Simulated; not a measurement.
**Simulated STM of Pt(111)-(2x2)-Tl surface alloy**

Aim: Tersoff-Hamann images and vacuum spectra of Pt(111)-(2x2)-Tl surface alloy.

Main program and level: unnamed code; plane-wave DFT, PBE, built-in PAW, in the first sound run; inputs show where later runs differ.

## Step 1: The starting structure

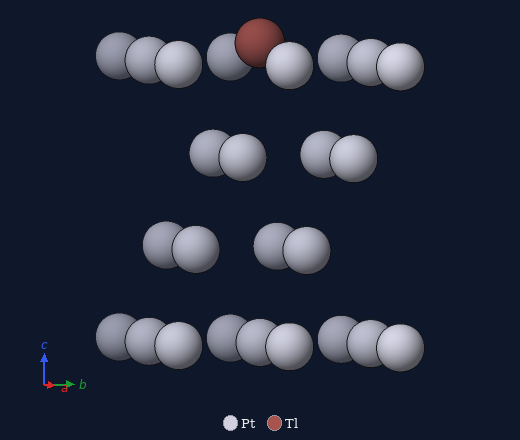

The starting structure, seen from the side, with the c axis up (platinum light grey, thallium brown). Some periodic images of atoms are drawn too.

The cell holds 16 atoms: 15 Pt and 1 Tl. Cell: a = 5.544 Å, b = 5.544 Å, c = 24.234 Å, α = 90.0°, β = 90.0°, γ = 60.0°. Vacuum lies along c.

As a file:

```cif
data_structure
_symmetry_space_group_name_H-M 'P 1'
_symmetry_Int_Tables_number 1
_cell_length_a 5.5437
_cell_length_b 5.5437
_cell_length_c 24.2336
_cell_angle_alpha 90.000
_cell_angle_beta 90.000
_cell_angle_gamma 60.000
_cell_volume 644.99
loop_
_atom_site_label
_atom_site_type_symbol
_atom_site_fract_x
_atom_site_fract_y
_atom_site_fract_z
_atom_site_occupancy
Pt1 Pt 0.00000 0.00000 0.35075 1
Pt2 Pt 0.00000 0.50000 0.35075 1
Pt3 Pt 0.50000 0.00000 0.35075 1
Pt4 Pt 0.50000 0.50000 0.35075 1
Pt5 Pt 0.16667 0.16667 0.44414 1
Pt6 Pt 0.16667 0.66667 0.44414 1
Pt7 Pt 0.66667 0.16667 0.44414 1
Pt8 Pt 0.66667 0.66667 0.44414 1
Pt9 Pt 0.33333 0.33333 0.53753 1
Pt10 Pt 0.33333 0.83333 0.53753 1
Pt11 Pt 0.83333 0.33333 0.53753 1
Pt12 Pt 0.83333 0.83333 0.53753 1
Pt13 Pt 0.00000 0.00000 0.63093 1
Pt14 Pt 0.00000 0.50000 0.63093 1
Pt15 Pt 0.50000 0.00000 0.63093 1
Tl16 Tl 0.50000 0.50000 0.64925 1
```

## Step 2: Relaxation

The structure is relaxed first, because levels and dipoles at a surface follow the positions of the outer atoms.

Contents of input.yaml:

```yaml
crystal:
  lattice:
    - [5.5437171645, 0.0, 0.0]
    - [2.7718585823, 4.8009998959, 0.0]
    - [0.0, 0.0, 24.2336391657]
  atoms:
    - { symbol: Pt, position: [0.0, 0.0, 0.3507521071] }
    - { symbol: Pt, position: [0.0, 0.5, 0.3507521071] }
    - { symbol: Pt, position: [0.5, 0.0, 0.3507521071] }
    - { symbol: Pt, position: [0.5, 0.5, 0.3507521071] }
    - { symbol: Pt, position: [0.16666667, 0.16666667, 0.4441434892] }
    - { symbol: Pt, position: [0.16666667, 0.66666667, 0.4441434892] }
    - { symbol: Pt, position: [0.66666667, 0.16666667, 0.4441434892] }
    - { symbol: Pt, position: [0.66666667, 0.66666667, 0.4441434892] }
    - { symbol: Pt, position: [0.33333333, 0.33333333, 0.5375348713] }
    - { symbol: Pt, position: [0.33333333, 0.83333333, 0.5375348713] }
    - { symbol: Pt, position: [0.83333333, 0.33333333, 0.5375348713] }
    - { symbol: Pt, position: [0.83333333, 0.83333333, 0.5375348713] }
    - { symbol: Pt, position: [0.0, 0.0, 0.6309262534] }
    - { symbol: Pt, position: [0.0, 0.5, 0.6309262534] }
    - { symbol: Pt, position: [0.5, 0.0, 0.6309262534] }
    - { symbol: Tl, position: [0.5, 0.5, 0.6492478929] }
kpoints:
  mp_grid: { grid: [6, 6, 1] }
hamiltonian:
  xc: pbe
scf:
  occupations: { method: fermi_dirac, width: 0.1 }
  convergence: { dr2_threshold: 1.0e-08 }
efield:
  axis: 3
  dipole_correction: true
  ramp_position: 0.97
  ramp_width: 0.06
relax:
  f_tol: 0.015
  max_steps: 90
  constraints: [{ sites: [0, 1, 2, 3, 4, 5, 6, 7] }]
output:
  write_potential: true
  write_density: true
  volumetric_format: npy
```

Run with:

```sh
$ dft run input.yaml --threads 4 --pin off --max-ram 12288MiB --backend cpu --events-out ev --progress --plain --runs-dir out
```

Numbers of over 12 decimals in the logs are rounded to 6 here.

The program printed:

```text
Engine: dft, aarch64-unknown-linux-gnu
Pseudopotentials: kind: paw
Pseudopotential: Pt, paw, valence charge 18, recommended cutoff 420 eV (normal), Pt.paw
Pseudopotential: Tl, paw, valence charge 13, recommended cutoff 420 eV (normal), Tl.paw
Functional definition: PBE
  parameter kappa = 0.804
  parameter beta = 0.066725
  exchange = pbe_x(kappa = kappa, mu = beta*pi^2/3)
  correlation = pbe_c(beta = beta)
Crystal: 16 atoms, lattice volume = 644.988 Å³
Basis set: ecut = 420 eV, 12645 PW (Γ), exchange–correlation on 80×80×324 points (8 copies of the dense FFT grid, shifted against one another)
Bands: 170, of which v1, the nominal top of the filled ones, is band 142 counted from 1 (141 counted from 0)
Symmetry: 6 space group operations
Space group: P3m1 (ITA 156), of the structure as read, at distance tolerance 8.6e-5 Å
k-points: 7 of 36 (time reversal used)
Non-local potential: Pt, projectors of the file, l = 0: 3, l = 1: 2, l = 2: 2, l = 3: 1
Non-local potential: Tl, projectors of the file, l = 0: 2, l = 1: 2, l = 2: 2, l = 3: 1
PAW form: soft (Blöchl's): semilocal exchange-correlation on the pseudo side does not see the compensation charge
PAW one-centre angular grid: Pt, 590 points (default); XC on 64 Gauss nodes
PAW one-centre angular grid: Tl, 590 points (default); XC on 64 Gauss nodes
Initial density: superposition of atomic densities (neutral atoms: chi_scale 0, normalization atom), corrected by the library's trained network
Initial wavefunctions: pseudopotential atomic-orbital guess
Functional: x = pbe(κ = 0.804, μ = 0.219515), c = pbe(β = 0.066725)
SCF iter   1: F=—  HF=-199285.958385 eV  |F-HF|=—  |Δ(HF+E_count)|=         —  Δρ=7.93e-3  dr2=4.46e0  ethr=1.77e-3  p=0.063 e·Å  D=1.78e-2 V/Å  ΔV_dip=-0.43 eV  dr2_dipole=1.29e0  V_vac-E_F(+/−)=4.75/5.18 eV  ⟨swp⟩=7.1  Hψ=4818  notcnv=0  defer=59
efield: sawtooth ramp at fractional position 0.9700 (set: `efield.ramp_position`, or a place that a band, a saddle search or an elastic batch's reference lends), width 0.0600; the density the first Hamiltonian is built on has a dipole p = 0.063 e·Å; the dipole correction subtracts the counter field D = 1.78e-2 V/Å, which shifts the + side's vacuum level by -0.43 eV against the − side's; the planar-averaged density in the ramp window peaks in size at 1.5e-5 e/Å³
preconditioner: auto → LDOS  [metal: Δε(μ)=0.008 eV  Ē_g=7.808 eV  σ=0.100 eV  W_gap=0.02  n_scr=138 (ndim 8)  ℏωp=18.7 eV  f_vac=0.567  D(μ)=23.49/eV (n_scr^D=174)  β→1.0]
SCF iter   2: F=—  HF=-199285.915353 eV  |F-HF|=—  |Δ(HF+E_count)|=   4.30e-2  Δρ=3.23e-3  dr2=2.22e-1  ethr=1.58e-3  p=0.096 e·Å  D=2.69e-2 V/Å  ΔV_dip=-0.65 eV  dr2_dipole=4.75e-2  V_vac-E_F(+/−)=4.98/5.63 eV  ⟨swp⟩=1.7  Hψ=1384  notcnv=0  defer=80
SCF iter   3: F=—  HF=-199285.916628 eV  |F-HF|=—  |Δ(HF+E_count)|=   1.28e-3  Δρ=1.77e-3  dr2=1.08e-1  ethr=7.84e-5  p=0.096 e·Å  D=2.70e-2 V/Å  ΔV_dip=-0.65 eV  dr2_dipole=6.37e-3  V_vac-E_F(+/−)=4.93/5.59 eV  ⟨swp⟩=2.0  Hψ=1711  notcnv=0  defer=83
SCF iter   4: F=—  HF=-199285.906681 eV  |F-HF|=—  |Δ(HF+E_count)|=   9.95e-3  Δρ=6.83e-4  dr2=7.04e-3  ethr=3.80e-5  p=0.102 e·Å  D=2.87e-2 V/Å  ΔV_dip=-0.69 eV  dr2_dipole=2.12e-6  V_vac-E_F(+/−)=4.97/5.66 eV  ⟨swp⟩=2.0  Hψ=1646  notcnv=0  defer=83
SCF iter   5: F=—  HF=-199285.905658 eV  |F-HF|=—  |Δ(HF+E_count)|=   1.02e-3  Δρ=2.65e-4  dr2=2.09e-3  ethr=2.49e-6  p=0.102 e·Å  D=2.86e-2 V/Å  ΔV_dip=-0.69 eV  dr2_dipole=4.39e-5  V_vac-E_F(+/−)=4.96/5.65 eV  ⟨swp⟩=2.9  Hψ=2014  notcnv=0  defer=83
SCF iter   6: F=—  HF=-199285.905620 eV  |F-HF|=—  |Δ(HF+E_count)|=   3.73e-5  Δρ=1.11e-4  dr2=6.33e-4  ethr=7.37e-7  p=0.102 e·Å  D=2.86e-2 V/Å  ΔV_dip=-0.69 eV  dr2_dipole=3.58e-6  V_vac-E_F(+/−)=4.96/5.65 eV  ⟨swp⟩=1.3  Hψ=1112  notcnv=0  defer=83
SCF iter   7: F=—  HF=-199285.905612 eV  |F-HF|=—  |Δ(HF+E_count)|=   8.13e-6  Δρ=3.96e-5  dr2=6.10e-5  ethr=2.24e-7  p=0.102 e·Å  D=2.86e-2 V/Å  ΔV_dip=-0.69 eV  dr2_dipole=5.92e-7  V_vac-E_F(+/−)=4.96/5.66 eV  ⟨swp⟩=1.3  Hψ=1178  notcnv=0  defer=83
SCF iter   8: F=—  HF=-199285.905576 eV  |F-HF|=—  |Δ(HF+E_count)|=   3.57e-5  Δρ=2.41e-5  dr2=9.26e-6  ethr=2.15e-8  p=0.102 e·Å  D=2.86e-2 V/Å  ΔV_dip=-0.69 eV  dr2_dipole=1.26e-7  V_vac-E_F(+/−)=4.96/5.66 eV  ⟨swp⟩=2.0  Hψ=1646  notcnv=0  defer=83
SCF iter   9: F=—  HF=-199285.906748 eV  |F-HF|=—  |Δ(HF+E_count)|=   1.17e-3  Δρ=9.14e-6  dr2=1.23e-6  ethr=3.27e-9  p=0.102 e·Å  D=2.86e-2 V/Å  ΔV_dip=-0.69 eV  dr2_dipole=2.21e-9  V_vac-E_F(+/−)=4.96/5.66 eV  ⟨swp⟩=2.0  Hψ=1745  notcnv=0  defer=81
SCF iter  10: F=—  HF=-199285.906748 eV  |F-HF|=—  |Δ(HF+E_count)|=   1.76e-8  Δρ=3.87e-6  dr2=3.47e-7  ethr=4.36e-10  p=0.102 e·Å  D=2.86e-2 V/Å  ΔV_dip=-0.69 eV  dr2_dipole=7.25e-9  V_vac-E_F(+/−)=4.96/5.66 eV  ⟨swp⟩=2.6  Hψ=2350  notcnv=0  defer=81
SCF iter  11: F=—  HF=-199285.906748 eV  |F-HF|=—  |Δ(HF+E_count)|=   5.03e-8  Δρ=2.24e-6  dr2=8.08e-8  ethr=1.23e-10  p=0.102 e·Å  D=2.86e-2 V/Å  ΔV_dip=-0.69 eV  dr2_dipole=1.33e-9  V_vac-E_F(+/−)=4.96/5.66 eV  ⟨swp⟩=2.3  Hψ=1841  notcnv=0  defer=81
SCF iter  12: F=—  HF=-199285.906748 eV  |F-HF|=—  |Δ(HF+E_count)|=   3.65e-8  Δρ=1.08e-6  dr2=1.76e-8  ethr=2.86e-11  p=0.102 e·Å  D=2.86e-2 V/Å  ΔV_dip=-0.69 eV  dr2_dipole=1.63e-9  V_vac-E_F(+/−)=4.96/5.66 eV  ⟨swp⟩=2.0  Hψ=1597  notcnv=0  defer=81
SCF iter  13: F=-199285.906748 eV  HF=-199285.906748 eV  |F-HF|=5.56e-9  |Δ(HF+E_count)|=   2.62e-8  Δρ=3.95e-7  dr2=5.08e-9  ethr=3.53e-12  p=0.102 e·Å  D=2.86e-2 V/Å  ΔV_dip=-0.69 eV  dr2_dipole=8.95e-10  V_vac-E_F(+/−)=4.96/5.66 eV  ⟨swp⟩=9.0  Hψ=7817  notcnv=0
SCF 1 converged in 13 iterations: F = -199285.906748 eV  dr2 = 5.08e-9
  greatest PAW one-centre occupation: 1.000 electrons in one spin orbital (limit 2), on the Pt atom at site 11 (counted from 0), in its partial waves of l = 0
relax step   1: F+E_penalty+E_count = -199285.90674830 eV  Δ(F+E_penalty+E_count) = +0.000e0 eV  max|allowed force component| = 9.775e-1 eV/Å  Δτ_max = 0.0000 Å  (13 SCF iters, accepted)
Initial density: handed on by an earlier stage of this run
Initial wavefunctions: those handed on with the density
iter 1 solved again at ethr=2.70e-5 eV; its pass at ethr=3.10e-3 eV (dr2=7.64e-2 eV) is discarded
SCF iter   1: F=—  HF=-199286.092159 eV  |F-HF|=—  |Δ(HF+E_count)|=         —  Δρ=3.20e-3  dr2=5.25e-2  ethr=2.70e-5  p=0.102 e·Å  D=2.86e-2 V/Å  ΔV_dip=-0.69 eV  dr2_dipole=1.15e-2  V_vac-E_F(+/−)=4.96/5.66 eV  ⟨swp⟩=2.1  Hψ=4549  notcnv=0  defer=83
[...]
SCF 3 converged in 10 iterations: F = -199286.184828 eV  dr2 = 8.20e-9
relax step   3: F+E_penalty+E_count = -199286.18482814 eV  Δ(F+E_penalty+E_count) = -9.765e-2 eV  max|allowed force component| = 2.906e-1 eV/Å  Δτ_max = 0.1953 Å  (10 SCF iters, accepted)
[...]
relax step   4: F+E_penalty+E_count = -199286.21043922 eV  Δ(F+E_penalty+E_count) = -2.561e-2 eV  max|allowed force component| = 3.592e-2 eV/Å  Δτ_max = 0.1478 Å  (10 SCF iters, accepted)
SCF iter   1: F=—  HF=-199286.209825 eV  |F-HF|=—  |Δ(HF+E_count)|=         —  Δρ=3.01e-4  dr2=5.83e-4  ethr=1.02e-6  p=0.162 e·Å  D=4.55e-2 V/Å  ΔV_dip=-1.10 eV  dr2_dipole=1.18e-4  V_vac-E_F(+/−)=4.58/5.68 eV  ⟨swp⟩=3.3  Hψ=2740  notcnv=0  defer=82
efield: sawtooth ramp at fractional position 0.9700 (set: `efield.ramp_position`, or a place that a band, a saddle search or an elastic batch's reference lends), width 0.0600; the density the first Hamiltonian is built on has a dipole p = 0.162 e·Å; the dipole correction subtracts the counter field D = 4.55e-2 V/Å, which shifts the + side's vacuum level by -1.10 eV against the − side's; the planar-averaged density in the ramp window peaks in size at 1.5e-7 e/Å³
preconditioner: auto → LDOS  [metal: Δε(μ)=0.031 eV  Ē_g=7.685 eV  σ=0.100 eV  W_gap=0.08  n_scr=138 (ndim 8)  ℏωp=18.7 eV  f_vac=0.558  D(μ)=23.92/eV (n_scr^D=174)  β→1.0]
SCF iter   2: F=—  HF=-199286.209825 eV  |F-HF|=—  |Δ(HF+E_count)|=   2.25e-7  Δρ=1.25e-4  dr2=2.18e-4  ethr=2.06e-7  p=0.164 e·Å  D=4.60e-2 V/Å  ΔV_dip=-1.11 eV  dr2_dipole=3.19e-5  V_vac-E_F(+/−)=4.57/5.68 eV  ⟨swp⟩=2.0  Hψ=2051  notcnv=0  defer=82
SCF iter   3: F=—  HF=-199286.209789 eV  |F-HF|=—  |Δ(HF+E_count)|=   3.63e-5  Δρ=5.85e-5  dr2=3.81e-5  ethr=7.72e-8  p=0.164 e·Å  D=4.60e-2 V/Å  ΔV_dip=-1.11 eV  dr2_dipole=2.33e-7  V_vac-E_F(+/−)=4.57/5.68 eV  ⟨swp⟩=2.4  Hψ=1818  notcnv=0  defer=82
SCF iter   4: F=—  HF=-199286.209803 eV  |F-HF|=—  |Δ(HF+E_count)|=   1.49e-5  Δρ=1.70e-5  dr2=3.66e-6  ethr=1.35e-8  p=0.164 e·Å  D=4.60e-2 V/Å  ΔV_dip=-1.11 eV  dr2_dipole=1.35e-7  V_vac-E_F(+/−)=4.57/5.68 eV  ⟨swp⟩=3.3  Hψ=2115  notcnv=0  defer=82
SCF iter   5: F=—  HF=-199286.210945 eV  |F-HF|=—  |Δ(HF+E_count)|=   1.14e-3  Δρ=4.87e-6  dr2=4.92e-7  ethr=1.29e-9  p=0.164 e·Å  D=4.60e-2 V/Å  ΔV_dip=-1.11 eV  dr2_dipole=3.46e-8  V_vac-E_F(+/−)=4.57/5.68 eV  ⟨swp⟩=2.1  Hψ=1824  notcnv=0  defer=82
SCF iter   6: F=—  HF=-199286.210945 eV  |F-HF|=—  |Δ(HF+E_count)|=   1.53e-7  Δρ=2.64e-6  dr2=1.25e-7  ethr=1.74e-10  p=0.164 e·Å  D=4.60e-2 V/Å  ΔV_dip=-1.11 eV  dr2_dipole=8.72e-10  V_vac-E_F(+/−)=4.57/5.68 eV  ⟨swp⟩=2.0  Hψ=1605  notcnv=0  defer=82
SCF iter   7: F=—  HF=-199286.210945 eV  |F-HF|=—  |Δ(HF+E_count)|=   9.69e-8  Δρ=1.37e-6  dr2=3.98e-8  ethr=4.41e-11  p=0.164 e·Å  D=4.60e-2 V/Å  ΔV_dip=-1.11 eV  dr2_dipole=1.81e-10  V_vac-E_F(+/−)=4.57/5.68 eV  ⟨swp⟩=2.0  Hψ=1570  notcnv=0  defer=82
SCF iter   8: F=-199286.210945 eV  HF=-199286.210945 eV  |F-HF|=7.25e-9  |Δ(HF+E_count)|=   3.72e-8  Δρ=6.06e-7  dr2=6.39e-9  ethr=3.53e-12  p=0.164 e·Å  D=4.60e-2 V/Å  ΔV_dip=-1.11 eV  dr2_dipole=7.55e-12  V_vac-E_F(+/−)=4.57/5.68 eV  ⟨swp⟩=7.9  Hψ=7947  notcnv=0
SCF 5 converged in 8 iterations: F = -199286.210945 eV  dr2 = 6.39e-9
relax step   5: F+E_penalty+E_count = -199286.21094498 eV  Δ(F+E_penalty+E_count) = -5.058e-4 eV  max|allowed force component| = 7.581e-3 eV/Å  Δτ_max = 0.0193 Å  (8 SCF iters, accepted)
NSCF: frozen V_eff on 7 k-points
the band table was solved once a step of the walk had ended and its energy, with any forces and stress, was formed, with the checks that follow a solve (5660 applications of the Hamiltonian). They found nothing against the state; the energy, forces and stress were not computed again (output.eigenvalues in the input reference)
SCF converged after 8 iterations
Free energy (F): -199286.210945 eV
Harris-Foulkes:  -199286.210945 eV  (|F-HF|=7.25e-9)
Internal energy: -199285.436980 eV  (E = F + TS)
E sigma→0 (E₀):  -199285.823962 eV
Entropy (-TS):   -0.773965 eV (-48.373 meV/atom)
Fermi energy:    5.463713 eV
Dipole field:    D = 0.045993 V/Å  (p = 0.163938 e·Å, saw-weighted, corrected)
Work function:   Φ+ = 4.5690 eV   Φ− = 5.6836 eV
Levels:          The Fermi level and band energies are counted from a zero that moves with the ramp; work functions are not
--- Per-component energies (eV) ---
  E_band       = -6721.849981
  E_kinetic    = 9889.958724
  E_local      = -452136.429054  (includes V_loc(G=0)·N_el)
  E_nonlocal   = 3318.429147
  E_hartree    = 220740.870062
  E_xc         = -4148.338203
  E_vxc        = -4672.198823  (∫ρ·V_xc dr)
  E_paw        = -151977.831560  (= ΣΔE_a)
  E_vpaw       = -4606.091731  (= ΣTr[D̂ρ^β])
  E_aug_tail   = 0.003036  (compensation charges beyond the density's cutoff)
  E_efield     = 0.003770  (sawtooth field / dipole correction)
  E_vefield    = 2.728041  (∫n·V_field dr)
  E_ewald      = 175027.897098
  E_smearing   = -0.773965  (= −TS)
  E_closure    = -0.000000  (closes the sum)
  Σ components = -199286.210945   (vs F -199286.210945, Δ=0.00e0)
--- Forces (eV/Å), atoms counted from 1 ---
  atom   1  Pt    -0.04400220    -0.02540468    -0.51285760
  atom   2  Pt     0.00000000     0.05080937    -0.51285760
  atom   3  Pt     0.04400220    -0.02540468    -0.51285760
  atom   4  Pt     0.00000000    -0.00000000    -0.55289008
  atom   5  Pt    -0.00000000    -0.00000000     0.23475618
  atom   6  Pt     0.05985567    -0.03455768     0.61747660
  atom   7  Pt     0.00000000     0.06911537     0.61747660
  atom   8  Pt    -0.05985567    -0.03455768     0.61747660
  atom   9  Pt     0.00226935     0.00131021    -0.00215901
  atom  10  Pt    -0.00000000    -0.00262042    -0.00215901
  atom  11  Pt    -0.00226935     0.00131021    -0.00215901
  atom  12  Pt     0.00000000     0.00000000     0.00758058
  atom  13  Pt    -0.00046849    -0.00027049    -0.00025334
  atom  14  Pt     0.00000000     0.00054097    -0.00025334
  atom  15  Pt     0.00046849    -0.00027049    -0.00025334
  atom  16  Tl     0.00000000     0.00000000     0.00392874
  max |Σ_I F_I| component: 4.62e-6 eV/Å
--- Band table (eV; the first three rows and the last of 7) ---
  k-point 0: bands = [... 138 lower, 5.7900, 5.7900, 5.7940, 6.0584, 6.0614, 6.0614, 6.2010, 6.2411, ... 24 higher]
  k-point 1: bands = [... 138 lower, 5.4141, 5.4284, 5.5790, 5.6578, 5.6978, 5.7731, 5.8571, 6.0450, ... 24 higher]
  k-point 2: bands = [... 138 lower, 5.1105, 5.1446, 5.3663, 5.4927, 5.5267, 5.6306, 5.7936, 5.7971, ... 24 higher]
  k-point 6: bands = [... 138 lower, 5.0219, 5.0442, 5.0539, 5.1067, 5.1292, 5.1997, 5.2651, 5.2711, ... 24 higher]
--- Relaxed structure (5 steps of the walk, 5 accepted, 0 SCFs on fresh bases) ---
  F+E_penalty+E_count = -199286.21094498 eV   max|allowed force component| = 7.581e-3 eV/Å
  atoms:
    - { symbol: Pt, position: [0.0, 0.0, 0.350752] }
    - { symbol: Pt, position: [0.0, 0.500000, 0.350752] }
    - { symbol: Pt, position: [0.500000, 0.0, 0.350752] }
    - { symbol: Pt, position: [0.5, 0.500000, 0.350752] }
    - { symbol: Pt, position: [0.166667, 0.166667, 0.444143] }
    - { symbol: Pt, position: [0.166667, 0.666667, 0.444143] }
    - { symbol: Pt, position: [0.666667, 0.166667, 0.444143] }
    - { symbol: Pt, position: [0.666667, 0.666667, 0.444143] }
    - { symbol: Pt, position: [0.335148, 0.335148, 0.540298] }
    - { symbol: Pt, position: [0.335148, 0.829704, 0.540298] }
    - { symbol: Pt, position: [0.829704, 0.335148, 0.540298] }
    - { symbol: Pt, position: [0.833333, 0.833333, 0.539256] }
    - { symbol: Pt, position: [-0.000514679, -0.000514679, 0.633376] }
    - { symbol: Pt, position: [-0.000514679, 0.501029, 0.633376] }
    - { symbol: Pt, position: [0.501029, -0.000514679, 0.633376] }
    - { symbol: Tl, position: [0.5, 0.500000, 0.672439] }
```

Run time: 98 s. Hardware: 4 threads of Arm Neoverse V2, shared host; peak memory 2.5 GiB; 6.5 min of CPU time.

Step by step:

```
step  energy less that of the first step (eV)  largest force component (eV/Å)
   1                                   0.0000                          0.9775
   2                                  -0.1804                          0.6445
   3                                  -0.2781                          0.2906
   4                                  -0.3037                          0.0359
   5                                  -0.3042                          0.0076
```

Forces are held to the 6 operations that the run works with; a distortion that breaks them can't arise in this run.

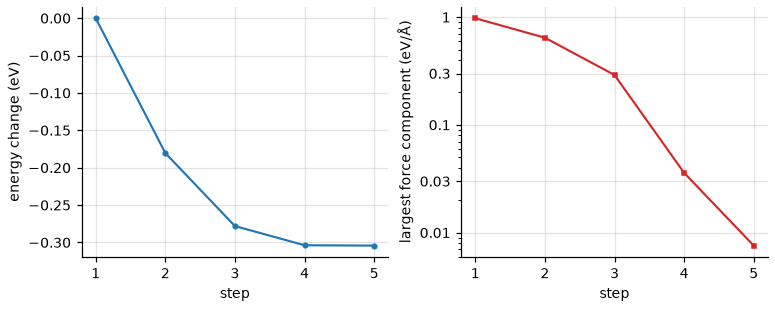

Energy and largest force along the relaxation.

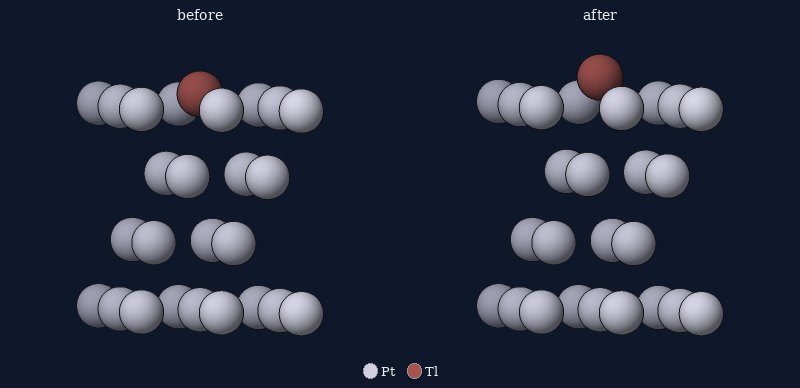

The structure before and after the relaxation, drawn at the same scale.

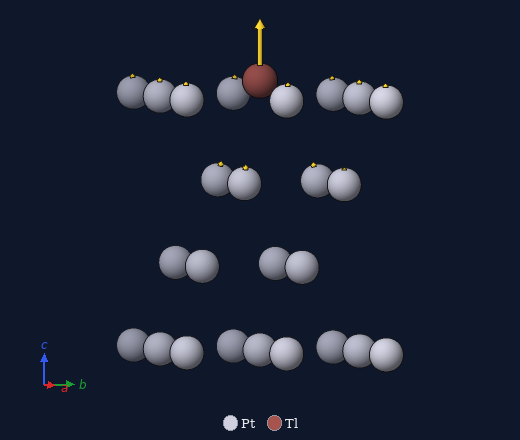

Displacements in the relaxation, exaggerated; the longest in the cell stands for 0.56 Å. Some periodic images of atoms are drawn too.

The atoms that moved most (Å):

```
atom      dx      dy     dz  length
Tl16   0.000   0.000  0.562   0.562
 Pt9   0.015   0.009  0.067   0.069
Pt10   0.000  -0.017  0.067   0.069
Pt11  -0.015   0.009  0.067   0.069
Pt14   0.000   0.005  0.059   0.060
Pt13  -0.004  -0.002  0.059   0.060
Pt15   0.004  -0.002  0.059   0.060
Pt12   0.000   0.000  0.042   0.042
```

Final coordinates:

```cif
data_structure
_symmetry_space_group_name_H-M 'P 1'
_symmetry_Int_Tables_number 1
_cell_length_a 5.5437
_cell_length_b 5.5437
_cell_length_c 24.2336
_cell_angle_alpha 90.000
_cell_angle_beta 90.000
_cell_angle_gamma 60.000
_cell_volume 644.99
loop_
_atom_site_label
_atom_site_type_symbol
_atom_site_fract_x
_atom_site_fract_y
_atom_site_fract_z
_atom_site_occupancy
Pt1 Pt 0.00000 0.00000 0.35075 1
Pt2 Pt 0.00000 0.50000 0.35075 1
Pt3 Pt 0.50000 0.00000 0.35075 1
Pt4 Pt 0.50000 0.50000 0.35075 1
Pt5 Pt 0.16667 0.16667 0.44414 1
Pt6 Pt 0.16667 0.66667 0.44414 1
Pt7 Pt 0.66667 0.16667 0.44414 1
Pt8 Pt 0.66667 0.66667 0.44414 1
Pt9 Pt 0.33515 0.33515 0.54030 1
Pt10 Pt 0.33515 0.82970 0.54030 1
Pt11 Pt 0.82970 0.33515 0.54030 1
Pt12 Pt 0.83333 0.83333 0.53926 1
Pt13 Pt 0.99949 0.99949 0.63338 1
Pt14 Pt 0.99949 0.50103 0.63338 1
Pt15 Pt 0.50103 0.99949 0.63338 1
Tl16 Tl 0.50000 0.50000 0.67244 1
```

Numbers from this step:

* energy at zero smearing: -199285.8240 eV
* work function, upper face: 4.569 eV
* work function, lower face: 5.684 eV
* dipole along the normal: 0.1639 e·Å
* step between the vacuum levels: -1.115 eV

The relaxation took 5 steps and lowered the energy by 0.30 eV; the largest force on the free atoms ends at 0.0076 eV/Å.

The work function of the upper face is 4.57 eV.

[end of part 1 of 3]

[Logs are printed without paths, hosts, clocks, repeated set-up lines and the standing remarks that a program may print on its own settings, such as how far it seeks lower states.]

[Hosts, paths, dates, database ids (printed as entryN), source tags and the programs' standing remarks are cut or masked in the printed files.]
